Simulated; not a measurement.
# The potential across Au(332)

A slab of Au(332) between vacuum on both sides (PBE, 20 × 6 k-points in the plane). The curve is the electrostatic potential energy of an electron, averaged over planes parallel to the surface; zero is the Fermi level.

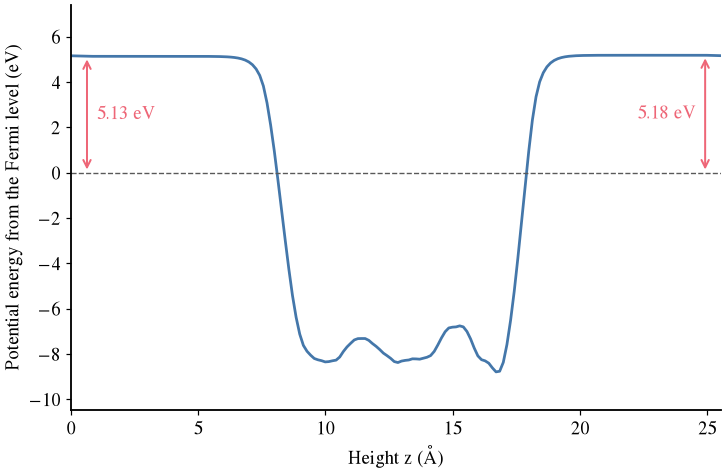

Away from the slab the potential is flat, and its height above the Fermi level is the work function: 5.18 eV on the upper face and 5.13 eV on the lower one. The difference of 0.05 eV is the step that the slab's dipole makes between its two sides. Near the atoms the curve depends on how their cores are smoothed; only its flat parts count here. With so few layers the work function can still change by about a tenth of an eV as the slab grows.

Values given without a source come from calculations.

Run time: 13 min on 4 threads of Arm Neoverse V1, shared host (SCF and DOS, PBE, Au, 21 atoms, k-mesh 20×6×1, cutoff 420 eV).
